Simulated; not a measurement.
# Emission and its phonon sideband

A model of a colour centre with displaced harmonic modes; the modes are chosen for illustration and stand for no material. The left panel shows four vibrations and how strongly an electronic transition excites each, the right one the spectrum that follows, at 200 K, 400 K and 600 K. The transition without any vibration lies at 1.586 eV (dashed).

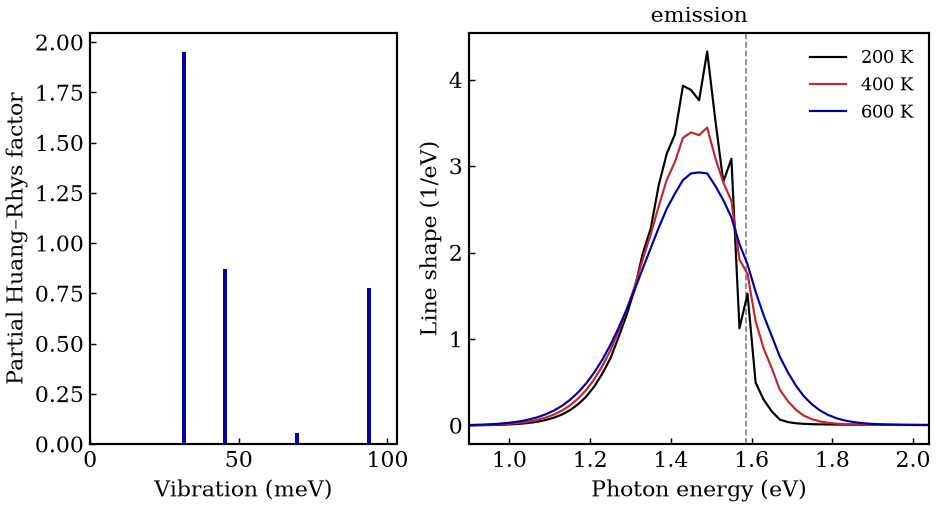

The Huang–Rhys factors add up to 3.66, the mean number of quanta that the transition leaves behind at low temperature. The mode at 93.8 meV carries the largest part of the relaxation energy, which is 0.18 eV in all. At absolute zero the zero-phonon line has a share exp(−3.66) = 0.026 of the line shape, before the factor of the photon energy that emission and absorption add; the rest makes the sideband. From 200 K to 600 K the emission's width at half height goes from 200 to 300 meV.

Values given without a source come from calculations.

Run time: 0.46 s on 1 thread of AMD EPYC 7R43 (Zen 3), shared host (sum-sidebands (post-processing)).
